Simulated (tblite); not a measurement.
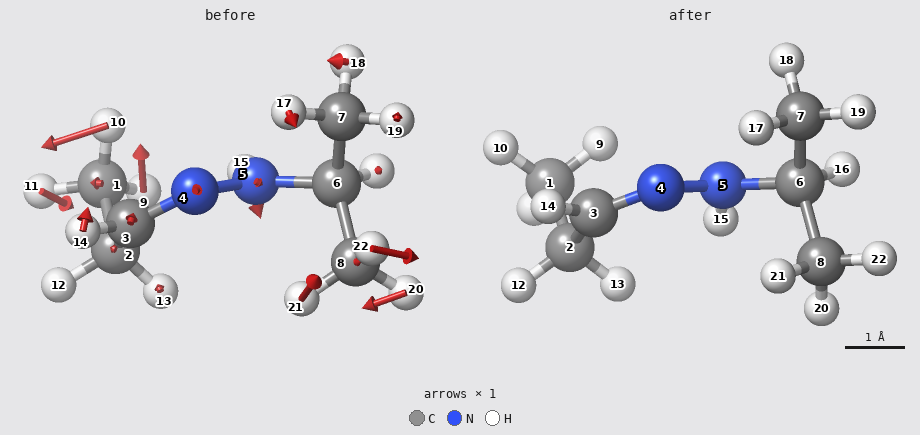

The structure of C$_{6}$H$_{14}$N$_{2}$ before (left) and after (right) a relaxation, at one scale. The red arrows give the displacements, at their true length.

A ball-and-stick model, seen at a tilt.

Method: GFN2-xTB geometry optimisation, gas phase in tblite. 

Describe what moved and what it gained.

After 178 geometry steps the energy has fallen by 97.8 kJ/mol. The largest move after the best rigid fit is that of H10, 1.22 Å. By element the largest moves are H 1.22 Å, C 0.23 Å, N 0.20 Å. Some distances before and after: N4–N5 1.392 → 1.339 Å, C1–H11 1.135 → 1.088 Å, C2–H12 1.138 → 1.092 Å, C1–C2 1.486 → 1.531 Å. Bond angles that change, for instance: C6–N5–H15 120.8° → 114.3°, C6–C7–H18 104.9° → 110.0°, H9–C1–H10 113.3° → 108.2°. Among other motions, groups turn about C1–C2 by about 60°, C6–C8 by about 55°. Cost: 1.2 s on 1 thread of Arm Neoverse V1, with other jobs on the host.
